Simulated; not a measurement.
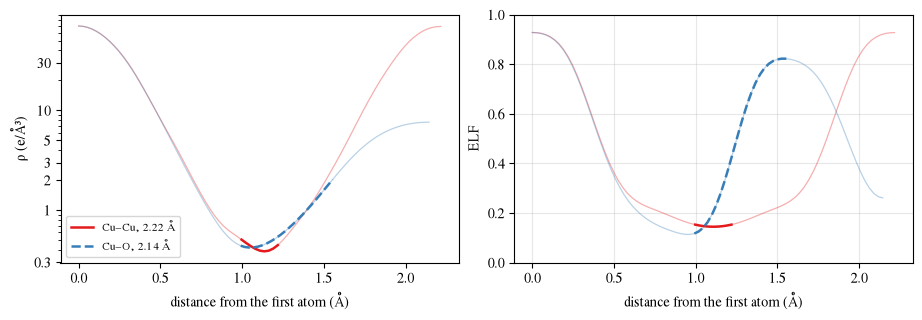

The picture shows: CuO. Valence pseudo-density and electron localisation function along straight lines between neighbouring atoms. Thin, pale parts lie inside the atomic spheres.

Space group P6₃/mmc; a generated structure, not necessarily the stable one; built by placing these elements on a known structure type; computed pressure about 3 GPa in this cell.

All numbers below come from Kohn-Sham DFT of a periodic cell, PBE0 form with a typed share of exact exchange, built-in PAW.

Core electrons are frozen (PAW), and the valence fields are smoothed inside the atomic spheres.

**What can be read from the curves?**

Cu–Cu (2.22 Å): ρ is about 0.39 e/Å³ halfway; the ELF is about 0.15 at the midpoint; no shared electron pair shows on this line.
Cu–O (2.14 Å): ρ is about 0.42 e/Å³ halfway; the ELF peaks at about 0.80 in the valence shell of O, 0.6 Å from its nucleus, and is about 0.15 at the midpoint; no localised pair shows between them.

Run time: the run behind this (4 atoms in its input) took 21 s of wall time on 2 threads of Arm Neoverse V1, with a peak memory of 1.1 GiB. The host was shared, so the time is rough. The program was a development build.
